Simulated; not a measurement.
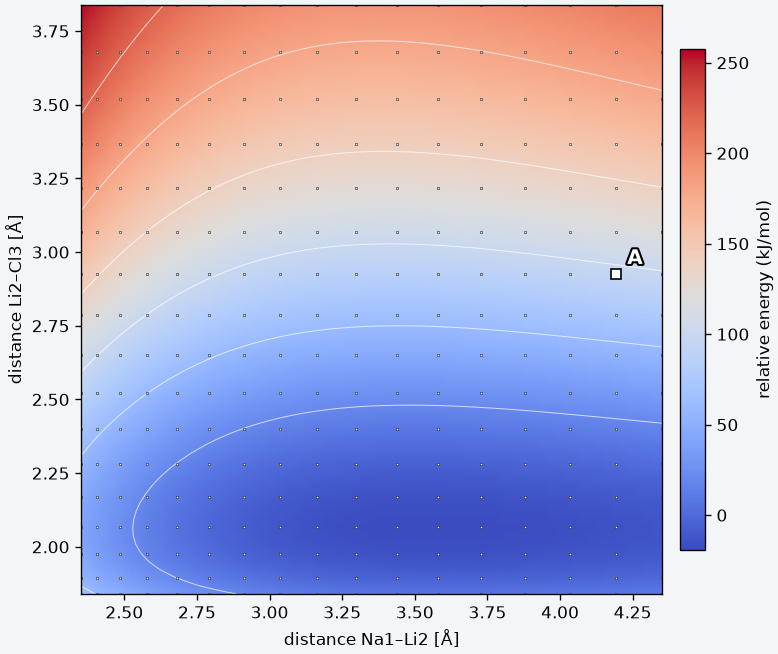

The system Na + LiCl, spin multiplicity 2. Coordinates scanned: (1) distance Na1–Li2; (2) distance Li2–Cl3. Nothing is relaxed (the angle Na1–Li2–Cl3 is fixed at 160 degrees). Grid: 17 × 17 points. Points are written as (first, second). All energies are given in kJ/mol relative to Na far from the relaxed LiCl (each part in its own basis). All numbers below come from UHF/def2-TZVPD.

The picture shows a smooth colour map with a few white contour lines, dots at the grid points, the point A. Between grid points the surface is interpolated.

**Is A at rest? If not, where is it pushed?**

A, at (4.191 Å, 2.926 Å), is not a stationary point. The computed force is 19 kJ/mol for each Å towards smaller values of distance Na1–Li2 and 149 kJ/mol for each Å towards smaller values of distance Li2–Cl3.

The run behind this (3 atoms in its input) took 9.6 min (wall time) on one thread of Arm Neoverse V1. The host was shared, so the time is rough. The program was a development build.
